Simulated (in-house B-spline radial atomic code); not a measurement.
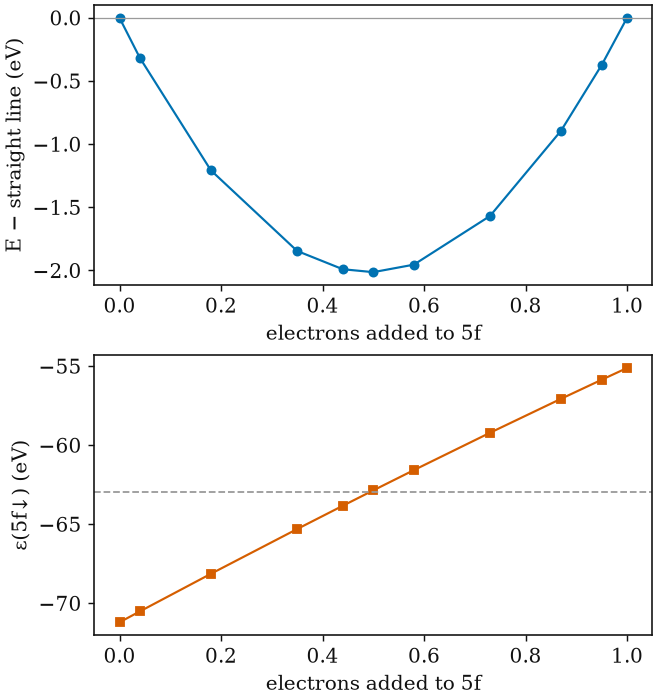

The calculation used an in-house B-spline radial code at this level: scalar-relativistic (spin-free one-electron X2C) RPBE, spin-polarised, spherical fractional occupations, Fermi nucleus, basis-set limit. The occupation of the 5f shell is varied from Ds⁺ ([Rn] 5f13 6d9 7s1 (high spin)) to Ds ([Rn] 5f14 6d9 7s1 (high spin)), with spherical fractional occupations. The plot shows the total energy less the straight line between the end points, and the eigenvalue of 5f↓ (the dashed line is minus the energy to take the whole electron out).

### Is the energy convex or concave in the occupation, and by how much?

The curve is convex (below the straight line), with the largest deviation among the points computed, −2.01 eV, at 0.5. The end points differ by 63.0 eV, the energy to take the electron out. The eigenvalue, which is the slope of the energy (Janak's theorem), moves from −71.2 eV at 0 to −55.1 eV at 1; for a straight line it would stay constant, and a parabola would sag by an eighth of this change, scaled to a whole electron, 2.01 eV. Convexity is the mark of the delocalisation error, which puts fractional charges too low; for p, d and f shells the spherical spreading of the fraction adds to it. The shell lies under occupied ones, so the straight line is a guide here rather than an exact condition.

Run times: 11 timed runs behind this took 0.22 to 0.34 s of wall time each (median 0.23 s), on one thread (processor not recorded).
